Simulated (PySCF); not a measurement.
Input file:

```
{"job": {"kind": "nmr", "xc": "PBE0", "basis": "pcSseg-1"}, "charge": 0, "multiplicity": 1}
C      1.278103    -2.199427     0.149989
C      1.451252    -0.697086    -0.058713
Si    -0.040066     0.334381     0.454236
Si    -1.961183    -0.285244    -0.762976
P     -0.356191     0.099731     2.682089
O      0.257773     1.970246     0.268391
C      0.338337     2.631379    -0.961191
H      0.401734    -2.591253    -0.391736
H      1.139203    -2.447420     1.214310
H      2.155556    -2.763140    -0.201945
H      1.662711    -0.476959    -1.120256
H      2.317855    -0.318003     0.510849
H     -1.744527    -0.306683    -2.246457
H     -2.397469    -1.655371    -0.344834
H     -3.075811     0.669364    -0.466985
H     -0.930439    -1.202972     2.544898
H     -1.625535     0.755149     2.669333
H      0.384685     3.716072    -0.779706
H     -0.542406     2.433713    -1.602334
H      1.241015     2.344779    -1.531246
```

Command:

```sh
OMP_NUM_THREADS=1 python probes_run.py task.json out
```

Geometry: PBE0-D3(BJ)/def2-SVP.

These are results of PySCF, PBE0/pcSseg-1, SCF density, gas phase, non-relativistic, not measurements.

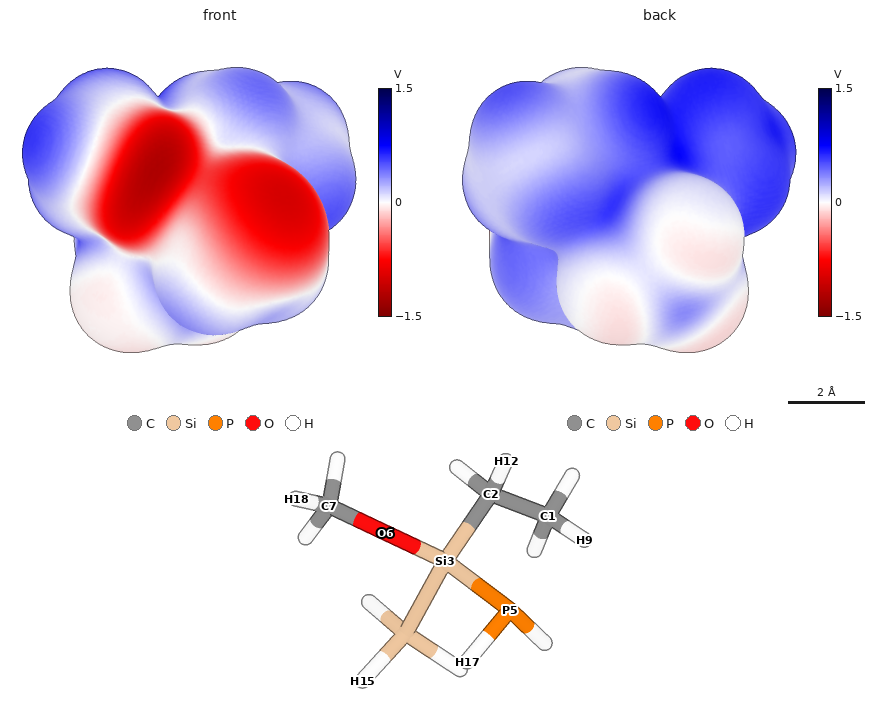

C3H13OPSi2. The electrostatic potential painted on the density surface at 0.001 e/bohr³, seen from the front and from behind; red is negative and blue positive. The bare structure is drawn below in the same view.

**Where is the surface potential most negative and most positive?**

The most negative region (about −1.2 V) lies over O6, the most positive (about +0.7 V) over Si3, C7, H11 and H20. O6 is a likely acceptor of a hydrogen bond.

**How polar is the molecule by this calculation?**

Its dipole moment is 1.90 D.

The PBE0/pcSseg-1 NMR shielding run behind this (20 atoms in its input) took 99 s of wall time on one thread of AMD EPYC, with a peak memory of 0.94 GiB. The host was shared with other jobs.
